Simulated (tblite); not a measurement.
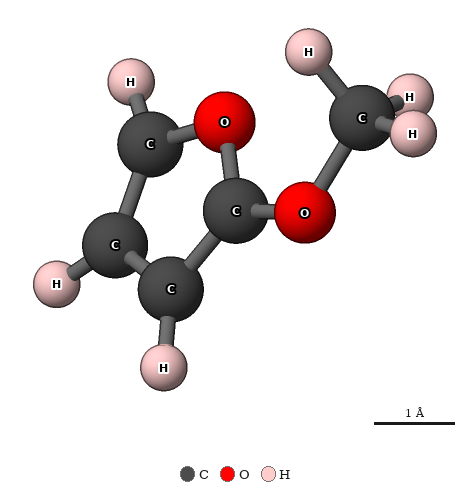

*The structure as given in the input (ball-and-stick view, seen at a tilt).*

# C5H6O2: molecular dynamics

System: C5H6O2.
Method: GFN2-xTB Langevin dynamics, gas phase (tblite 0.8.0).

What the program printed
```
t/fs     T/K   E - E0/eV
     0.0    786.2    -0.0000
   525.0    761.8     1.2598
  1050.0    704.7     1.1888
  1575.0    579.6     1.0987
  2100.0   1237.7     0.7985
  2625.0    835.9     0.9562
  3150.0    716.1     1.2760
  3675.0    952.5     1.5933
  4200.0    570.3     1.0805
  4725.0    691.2     0.8532
  5250.0    705.4     1.5450
  5775.0   1429.8     1.1779
  6300.0   1019.9     1.1212
  6825.0    865.0     1.3768
  7350.0   1036.1     1.4013
  7875.0   1338.2     1.5650
  8400.0    886.5     1.4294
  8925.0    930.7     0.8488
  9450.0    536.3     1.4513
  9975.0    776.5     1.1922
 10500.0    999.3     1.7361
 11025.0   1105.8     1.8817
 11550.0    942.2     1.9634
 12075.0   1089.4     1.0620
 12600.0    998.8     1.0449
```

Trajectory as extended XYZ (Å, eV, eV/Å), 17 of the 25 frames kept, from step=0 to step=8400
```
13
Properties=species:S:1:pos:R:3:forces:R:3 step=0 time_fs=0.0 energy=-595.35089 temperature=786.2
C    -2.3120    0.1175   -0.1046   -0.0020  -0.0010   0.0010
O    -1.2983   -0.8624   -0.2150    0.0010   0.0010   0.0000
C    -0.0378   -0.4179   -0.0762    0.0010   0.0000   0.0010
C     1.1270   -1.1250   -0.1327    0.0000   0.0010   0.0000
C     2.1562   -0.1706    0.0772    0.0010   0.0000  -0.0010
C     1.5450    1.0275    0.2433    0.0000   0.0010  -0.0010
O     0.1966    0.8867    0.1509    0.0000   0.0000  -0.0010
H    -2.2930    0.5936    0.8798    0.0000   0.0000  -0.0010
H    -2.2010    0.8872   -0.8737    0.0020  -0.0020   0.0000
H    -3.2520   -0.4122   -0.2427    0.0010   0.0010   0.0010
H     1.2290   -2.1753   -0.3004   -0.0020   0.0020   0.0000
H     3.2090   -0.3634    0.0989   -0.0010   0.0000   0.0010
H     1.9138    2.0160    0.4243    0.0000  -0.0010   0.0010
13
Properties=species:S:1:pos:R:3:forces:R:3 step=700 time_fs=1050.0 energy=-594.16211 temperature=704.7
C    -2.9197    0.6061   -3.0156    1.9480  -1.0850  -2.3130
O    -2.2213    0.6978   -1.7946   -1.3150   0.4500  -0.2020
C    -2.0036   -0.4716   -1.1744    2.6090   0.0570   1.8190
C    -1.1116   -0.6208   -0.0749   -2.2960   0.5080  -1.0140
C    -0.9312   -2.0217    0.1488   -2.0100   2.3320  -3.7270
C    -1.5876   -2.5377   -0.9618    1.6140  -4.0870   0.8500
O    -2.2013   -1.6772   -1.7156   -0.7870   1.7110  -0.8860
H    -2.4454    1.2340   -3.8121   -0.3220   0.4260   1.0360
H    -2.6653   -0.3741   -3.4479   -0.1190  -0.3900   0.0760
H    -3.9779    0.6441   -3.1448   -0.8020   0.5970   1.0580
H    -0.8798    0.2267    0.5355    0.2690  -0.1520   0.1580
H    -0.3326   -2.2429    0.9309    1.2910  -1.6510   1.6090
H    -1.5734   -3.5509   -1.5032   -0.0800   1.2860   1.5370
13
Properties=species:S:1:pos:R:3:forces:R:3 step=1050 time_fs=1575.0 energy=-594.25222 temperature=579.6
C    -1.3906   -1.0910   -3.3987    0.0790   0.4740  -2.9570
O    -2.2882   -1.4768   -2.4718   -2.2540  -1.8450   2.9670
C    -1.8473   -2.2045   -1.3551    0.8230  -0.5540  -0.8260
C    -0.6603   -2.0801   -0.6915    1.4220  -0.5320   0.1070
C    -0.5068   -3.2889    0.1513    1.6660   1.6940   0.3800
C    -1.5967   -3.9745   -0.1007   -2.6380  -1.2800  -0.1180
O    -2.4464   -3.3812   -0.9664   -0.0710   0.8630  -0.8100
H    -1.9549   -0.2648   -3.9979    1.3370  -0.8660   1.1100
H    -0.4927   -0.8123   -2.8701    0.5430   0.6010  -0.7320
H    -1.1821   -1.8913   -4.2155   -0.0450   0.7370   1.2860
H     0.1011   -1.3354   -0.9961   -0.6210  -0.6420   0.9430
H     0.1892   -3.7116    0.9256   -0.3460   1.2940  -1.2850
H    -1.9797   -4.8896    0.3242    0.1050   0.0550  -0.0660
13
Properties=species:S:1:pos:R:3:forces:R:3 step=1400 time_fs=2100.0 energy=-594.55234 temperature=1237.7
C    -2.2162   -2.7816   -2.5571    0.0780   3.2070  -1.0080
O    -0.8004   -2.3392   -2.5558   -1.2410  -1.7520   1.6980
C    -0.0622   -2.6236   -1.3890   -0.7780   1.1170  -1.4350
C     0.9607   -1.7992   -1.0578   -0.0920   0.5880  -0.2580
C     1.4054   -2.1483    0.2072   -1.0850  -1.7940   0.1800
C     0.6481   -3.2525    0.5536    0.7290   1.6760  -0.6950
O    -0.2508   -3.5101   -0.4139   -1.0550  -0.9350  -0.2180
H    -2.8590   -2.1608   -1.8270    1.0800  -0.5360  -0.8900
H    -2.6232   -2.5307   -3.6377    0.9510  -0.7870   2.0650
H    -2.3007   -3.7750   -2.2465   -0.0560  -1.5180  -0.0440
H     1.1810   -0.9802   -1.6594    0.6910   0.9870  -0.5960
H     2.1246   -1.7042    0.8061    1.0290   0.5710   0.6120
H     0.6331   -3.7403    1.4781   -0.2510  -0.8240   0.5880
13
Properties=species:S:1:pos:R:3:forces:R:3 step=2100 time_fs=3150.0 energy=-594.07484 temperature=716.1
C     1.6159   -4.0872   -4.4337    2.4280   0.3200  -1.6380
O     0.8403   -3.4814   -3.4553   -0.6430   0.5950   1.6610
C     1.2731   -3.3505   -2.1252    2.0250  -0.6350  -0.7440
C     1.8522   -2.2449   -1.4591   -1.9880  -3.6530  -0.9930
C     2.1627   -2.6485   -0.1713   -0.2150  -1.9480  -0.9700
C     2.0160   -4.0037   -0.1972   -0.1830  -0.4800  -0.0800
O     1.5293   -4.4748   -1.3463   -0.6330   1.5300  -1.2820
H     1.4698   -3.7559   -5.4897   -1.2560   0.5740   0.7410
H     2.6914   -3.7105   -4.3840   -0.6640  -1.0510   0.7020
H     1.5190   -5.1736   -4.5755    0.2530   0.0860   0.9870
H     1.5753   -1.3672   -1.8218   -0.2920   3.7890  -1.1670
H     2.4399   -2.0583    0.6119    0.7790   1.1220   1.5810
H     2.1381   -4.8278    0.4423    0.3890  -0.2510   1.2020
13
Properties=species:S:1:pos:R:3:forces:R:3 step=2800 time_fs=4200.0 energy=-594.27035 temperature=570.3
C    -1.2351   -5.1787   -5.0766   -1.6720   2.1270  -2.0880
O    -0.6665   -3.9402   -4.6136    0.7860  -2.4070   1.6290
C     0.1932   -4.2289   -3.5799    1.9930   3.3180   1.0310
C     0.8596   -3.2017   -2.8524    0.6670  -6.2310   1.4060
C     1.6743   -3.8767   -1.8082   -2.3910  -1.5550  -2.9610
C     1.4530   -5.2384   -2.1037    0.2050   3.2360  -0.0250
O     0.6567   -5.4229   -3.1935   -0.6410  -0.2350   0.5330
H    -0.4667   -5.7124   -5.6588   -0.5960  -0.3360   0.6860
H    -1.9493   -5.6842   -4.4130    1.2460  -0.2680   0.4830
H    -1.9913   -4.7294   -5.7871    0.6890  -0.6300  -0.1880
H     0.7144   -2.2467   -3.0027   -0.5640   4.2480  -0.5190
H     2.2538   -3.4890   -0.9961   -0.1090   0.1040  -0.2740
H     1.7256   -6.0262   -1.4879    0.3880  -1.3710   0.2870
13
Properties=species:S:1:pos:R:3:forces:R:3 step=3150 time_fs=4725.0 energy=-594.49770 temperature=691.2
C    -0.0128   -6.7684   -6.3099   -0.9090   0.7640  -3.2680
O     1.0907   -6.3678   -5.6542    1.6120   1.4670   2.8670
C     0.8015   -5.7104   -4.4662   -1.8940  -0.2810   0.4530
C     1.5155   -4.8850   -3.6672    0.4390  -0.9940  -0.4880
C     0.7758   -4.4960   -2.5566   -0.7930   1.0360   0.2110
C    -0.5032   -4.8715   -2.8529    0.3330  -0.8980   1.7120
O    -0.4994   -5.7599   -3.8534    1.0630   0.1610  -2.2920
H     0.3409   -7.1723   -7.3520   -0.7770   0.4480   1.9060
H    -0.5733   -7.4323   -5.7208   -0.8270  -1.4390   0.3570
H    -0.6668   -5.8714   -6.4756    0.1180  -0.5370  -0.3420
H     2.5064   -4.6548   -3.7671    2.0930   0.3640  -0.4470
H     1.2227   -3.9061   -1.7628   -0.6630  -0.0560  -0.2920
H    -1.3932   -4.8284   -2.2334    0.2060  -0.0350  -0.3760
13
Properties=species:S:1:pos:R:3:forces:R:3 step=3500 time_fs=5250.0 energy=-593.80592 temperature=705.4
C     0.6615   -7.8729   -6.1513    2.3360   1.5750  -2.3820
O     1.8245   -7.0234   -5.7774   -1.6860   0.8320   2.5720
C     1.4959   -6.2481   -4.6476    1.3910  -0.9070  -1.0480
C     2.3118   -5.4066   -3.9090   -1.3010  -2.0490  -1.3510
C     1.7677   -5.2437   -2.6737   -4.3090  -1.5580  -1.1940
C     0.4804   -5.8364   -2.7683    2.5770  -0.0350   0.3740
O     0.4006   -6.5265   -3.9751   -0.7620   0.4660   2.0470
H     0.5801   -7.3165   -7.1697   -1.0020  -1.7850   0.9950
H     1.0974   -8.9220   -6.2650   -1.0700   1.3760   0.3070
H    -0.1793   -7.6573   -5.4887    0.2950  -0.7280  -0.4340
H     3.0128   -4.8597   -4.3418    3.3440   1.6340  -1.3670
H     2.1888   -4.7320   -1.9138    0.7630   1.4220   2.0700
H    -0.1182   -6.0296   -1.9011   -0.5770  -0.2420  -0.5890
13
Properties=species:S:1:pos:R:3:forces:R:3 step=4200 time_fs=6300.0 energy=-594.22967 temperature=1019.9
C     1.6774   -8.5948   -3.3121   -0.6270   1.1330  -1.5780
O     2.6358   -7.5577   -3.3981    1.0870  -1.5870  -2.3140
C     2.9223   -6.7518   -2.4389   -0.0430   2.3760   2.4130
C     3.6996   -5.5496   -2.5130   -1.0450  -3.6560  -1.2650
C     3.2658   -4.9229   -1.3805    1.5730   3.2030   2.9640
C     2.3929   -5.6511   -0.5976    1.2350   1.3610  -0.5530
O     2.1511   -6.7840   -1.2500    0.6600  -0.8490  -2.3140
H     2.0946   -9.5713   -3.1084   -0.0400   0.0740   0.9300
H     0.8973   -8.1036   -2.7387   -0.4450  -1.1790   0.6000
H     1.3060   -8.6800   -4.3668    0.0960   0.0690   0.5750
H     4.5189   -5.3491   -3.2407   -1.3210  -0.0780   0.9200
H     3.8298   -3.9880   -1.1107   -1.2030  -0.7900   0.1660
H     1.9962   -5.4934    0.3974    0.0730  -0.0760  -0.5450
13
Properties=species:S:1:pos:R:3:forces:R:3 step=4900 time_fs=7350.0 energy=-593.94956 temperature=1036.1
C     4.0112   -5.4810   -6.0103    0.4200  -1.7960  -0.1720
O     3.5431   -4.6119   -4.9260    1.6430   0.7730  -4.0530
C     3.3169   -5.2431   -3.8409   -0.8570  -4.1350   2.0490
C     2.7114   -6.4712   -3.6039   -1.6110   0.0970   3.3900
C     2.6640   -6.5546   -2.1040    1.2610   1.5220  -1.3540
C     3.3976   -5.4852   -1.6560    1.2100  -0.8650   1.3030
O     3.9126   -4.8529   -2.7205    0.3370   2.3320   0.5950
H     4.2037   -4.9934   -6.9827   -0.5140   0.4430   0.8470
H     5.0351   -6.0273   -5.7947   -1.8170   1.0070   0.2130
H     3.2265   -6.3114   -6.1916    1.1030   1.1980   0.3100
H     2.0407   -7.2061   -4.0419    0.6050   0.7740  -0.7180
H     2.1767   -7.1832   -1.4112   -0.4060  -0.7650  -0.1770
H     3.8902   -5.1976   -0.6252   -1.3730  -0.5850  -2.2320
13
Properties=species:S:1:pos:R:3:forces:R:3 step=5250 time_fs=7875.0 energy=-593.78588 temperature=1338.2
C     4.0090   -5.3446   -5.9533    0.0110   0.8510  -0.1080
O     3.6545   -4.3764   -5.0129    0.9080   0.9470   1.8520
C     4.4742   -4.3940   -3.9169    1.1760  -0.3190  -1.1310
C     5.3349   -5.3936   -3.5811    0.7610  -0.3900   1.7930
C     5.9300   -4.9976   -2.3289   -0.1690  -0.9030  -0.6820
C     5.5435   -3.7610   -1.9940   -1.5490  -1.0720  -4.7400
O     4.7183   -3.3191   -3.1633   -0.0800  -0.4400   2.5340
H     3.0646   -5.6650   -6.2447   -1.5420  -0.5950  -1.6030
H     4.6572   -4.9052   -6.6876   -0.0180   0.3040  -0.8200
H     4.5093   -6.1936   -5.6000    0.7680  -1.1240   1.0260
H     5.6735   -6.4038   -3.7636   -1.0040   0.2380  -1.1300
H     6.4827   -5.8369   -1.9586    0.4990   0.7290   1.1440
H     5.5629   -3.1595   -1.1896    0.2380   1.7760   1.8660
13
Properties=species:S:1:pos:R:3:forces:R:3 step=5600 time_fs=8400.0 energy=-593.92152 temperature=886.5
C     3.5525   -2.2908   -5.8693   -0.6610  -1.1770   1.5780
O     4.4842   -3.3370   -5.4160   -0.0180   0.1610   0.6350
C     4.7460   -3.4898   -4.0475   -0.5690   0.1810  -4.1290
C     5.5463   -4.3669   -3.4322   -0.0930   1.4270   2.0910
C     5.5112   -4.0555   -2.0141   -2.7330  -0.5770  -1.5580
C     4.4917   -3.1371   -1.9326    0.2120   1.8660   0.4730
O     4.1049   -2.6882   -3.2953   -0.0850   0.7890   5.4880
H     4.1013   -1.5347   -6.4347   -0.1630  -0.2450   0.1640
H     2.7508   -2.8082   -6.4709    0.9810   0.5160   0.3300
H     3.0259   -1.8646   -4.9528    0.7180  -0.1980  -1.1920
H     5.8328   -5.2445   -3.7999    1.7490  -2.7260  -1.5310
H     5.7226   -4.8185   -1.2769    0.5090   0.7620  -0.0010
H     4.2067   -2.5601   -0.9657    0.1540  -0.7790  -2.3480
13
Properties=species:S:1:pos:R:3:forces:R:3 step=6300 time_fs=9450.0 energy=-593.89961 temperature=536.3
C     8.3481   -2.9590   -2.2243   -2.1140   0.3290   2.6680
O     7.1907   -2.9804   -2.9815   -1.7460  -0.3810  -2.4920
C     5.9806   -3.3763   -2.5346    0.5800   0.8910   1.5920
C     5.2931   -4.4800   -2.8648   -1.9480  -1.8080  -1.0810
C     4.0210   -4.3539   -2.1547   -1.0550   0.3680  -0.7240
C     4.0418   -3.2341   -1.3482    1.5810   1.7470  -2.3290
O     5.2827   -2.6139   -1.5978    0.4300  -1.0230  -0.4660
H     8.5029   -3.9212   -1.7536    0.3030  -0.3690   0.2630
H     9.1257   -2.7093   -2.8628    1.3150   0.6800  -0.8790
H     8.0318   -2.2093   -1.4660    1.5070  -0.1060   0.2850
H     5.5052   -5.2569   -3.7200   -0.3240   1.6890   2.1210
H     3.0624   -4.8624   -2.4031    1.2610  -0.0090   0.5240
H     3.3858   -2.3409   -1.1483    0.2110  -2.0070   0.5180
13
Properties=species:S:1:pos:R:3:forces:R:3 step=7000 time_fs=10500.0 energy=-593.61482 temperature=999.3
C     3.3952   -1.4614   -1.0914    1.1110  -3.2590   1.2180
O     3.6572   -2.9521   -1.5099    0.6090   0.8440   1.6360
C     4.7889   -3.7122   -1.3905    0.3040  -1.1980  -2.0570
C     5.2031   -4.6531   -2.3631   -3.7210   1.1740  -0.8770
C     6.3226   -5.3166   -1.9050   -0.3370  -2.1780  -3.8420
C     6.6621   -4.6489   -0.8664    3.7400  -0.1420   6.6250
O     5.7309   -3.8633   -0.4352   -2.0330   4.0290   1.4340
H     3.9512   -1.0533   -0.2200   -0.2900  -0.9200  -0.2670
H     3.7657   -0.9986   -1.9322    0.0820   1.4510  -1.8090
H     2.3338   -1.5190   -0.9106   -0.0360   0.3630  -0.2110
H     4.5454   -4.9271   -3.1914    0.6000   0.2130   0.2230
H     6.7766   -6.1202   -2.4190    0.5170  -0.2820  -0.2370
H     7.3713   -4.7962    0.0282   -0.5460  -0.0950  -1.8360
13
Properties=species:S:1:pos:R:3:forces:R:3 step=7350 time_fs=11025.0 energy=-593.46922 temperature=1105.8
C     4.3130   -2.7478    0.3035    0.2370  -1.1930  -2.3360
O     3.9595   -3.5063   -0.9118    0.4940   0.5230  -0.3180
C     4.7569   -4.2738   -1.7937   -1.3990   4.4880   3.1430
C     4.3658   -5.5408   -1.8537    0.3050  -1.2470  -1.5740
C     4.7923   -5.9662   -3.1507    2.5420   4.3390   0.1400
C     5.5505   -4.7695   -3.6157   -1.8670  -2.9920  -0.0560
O     5.4374   -3.7177   -2.8084   -1.0480  -1.5060   1.7000
H     4.8952   -1.8861    0.0254    0.0030   0.4730   0.1360
H     3.3506   -2.5717    0.7309   -0.3390   0.4580   0.2410
H     4.8702   -3.4363    0.8744    0.7990  -0.4890   1.1310
H     3.8052   -5.8129   -0.9821   -0.1560  -1.1000  -0.5440
H     4.7114   -6.9011   -3.6030    0.0490  -0.7660  -0.5470
H     6.0060   -4.3652   -4.4793    0.3790  -0.9860  -1.1160
13
Properties=species:S:1:pos:R:3:forces:R:3 step=7700 time_fs=11550.0 energy=-593.38753 temperature=942.2
C     3.8367   -4.3443   -0.6166    0.2540   2.4880  -3.8770
O     4.0918   -5.6243   -1.1250   -0.5360  -0.9670   3.4060
C     4.1944   -5.6445   -2.3915    0.0710  -2.0870  -2.2710
C     4.1208   -6.6015   -3.3557   -2.2650  -2.1190   0.3950
C     4.4165   -6.0084   -4.5862    0.8230   3.2300  -0.2950
C     4.7994   -4.6632   -4.1988   -0.8020  -2.0600  -2.1830
O     4.5455   -4.5624   -2.9247    1.8430   4.4610   0.7430
H     2.9781   -3.8725   -1.3254    0.9590  -0.8970   2.2310
H     3.7436   -4.5825    0.3789   -0.8040   0.5880   2.1040
H     4.6812   -3.5595   -0.8767   -0.9200  -1.5660   0.9300
H     3.4738   -7.4453   -3.0652    1.0880  -0.0860  -0.8960
H     4.2563   -6.3167   -5.6252    0.4730  -0.1420   0.9650
H     5.1884   -3.6814   -4.4617   -0.1830  -0.8420  -1.2530
13
Properties=species:S:1:pos:R:3:forces:R:3 step=8400 time_fs=12600.0 energy=-594.30602 temperature=998.8
C     4.6716   -4.6526   -2.3804    1.9230  -0.6150  -0.0500
O     4.7409   -6.0945   -2.6439    1.9290   3.4760   0.8900
C     3.7444   -6.7101   -3.1494   -3.4860  -2.7820  -0.3280
C     3.5944   -8.0543   -2.8547    0.1290   0.3830  -0.4840
C     2.3432   -8.5502   -3.3468    1.4180   1.6050   1.0540
C     1.7222   -7.4557   -3.7918    1.5330   2.8430  -0.6310
O     2.6195   -6.2435   -3.7553   -1.1280  -2.5250   0.3540
H     5.1245   -4.0917   -3.2065   -0.0660  -0.2300  -0.0670
H     3.7186   -4.2643   -2.1930   -1.6790   0.0420   0.0130
H     5.2678   -4.4162   -1.4709   -0.1210  -0.5980  -0.5170
H     4.4053   -8.4602   -2.3230    0.3380  -1.0920   0.3130
H     1.8831   -9.4634   -3.1165   -0.1340  -0.8380  -0.1350
H     0.7965   -7.3052   -4.2578   -0.6570   0.3330  -0.4130
```

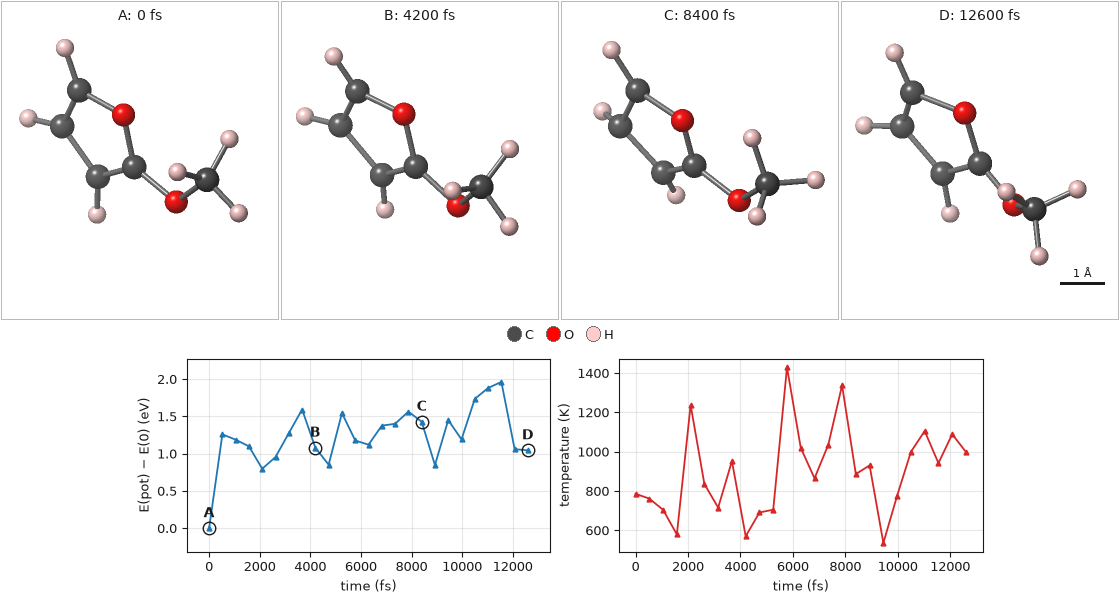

*Frames of the molecular dynamics (ball-and-stick, seen at a tilt) above the curves, on which the letters mark them.*

The trajectory kept here has 25 frames over 12600 fs. The temperature starts at 786 K, ranges from 536 to 1430 K and averages 963 K over the second half. The potential energy ends 1.045 eV above its first value. After an unweighted best fit of the last frame on the first, the root-mean-square displacement is 0.39 Å, and H8 has moved furthest (0.73 Å).

The run was set up as follows.

The input
```
{"job": {"dt": 1.5, "steps": 8000, "equilibration": 400, "friction": 0.005, "h_mass": 4.0, "temperature": 900, "xc": "GFN2-xTB", "basis": "xTB", "kind": "md"}, "charge": 0, "multiplicity": 1}
C     -2.312048     0.117530    -0.104634
O     -1.298284    -0.862429    -0.214989
C     -0.037768    -0.417903    -0.076223
C      1.126981    -1.124968    -0.132698
C      2.156220    -0.170561     0.077223
C      1.545005     1.027544     0.243271
O      0.196567     0.886724     0.150913
H     -2.292997     0.593611     0.879815
H     -2.201000     0.887172    -0.873705
H     -3.252030    -0.412176    -0.242716
H      1.229024    -2.175287    -0.300353
H      3.209023    -0.363354     0.098930
H      1.913756     2.016042     0.424255
```

The first line tells a small driver script what to run in tblite; the rest is the geometry in Å.

Run as:
```bash
OMP_NUM_THREADS=1 python <driver script> task.json out
```

Summary

- outcome: finished
- mean temperature over the second half: 963 K
- trajectory: 25 frames kept, 12600 fs
- hardware: 1 CPU thread, shared host
- wall time: 61 s
- peak memory: 0.46 GiB

Hardware: one thread of Arm Neoverse N1. The machine was shared with other jobs.
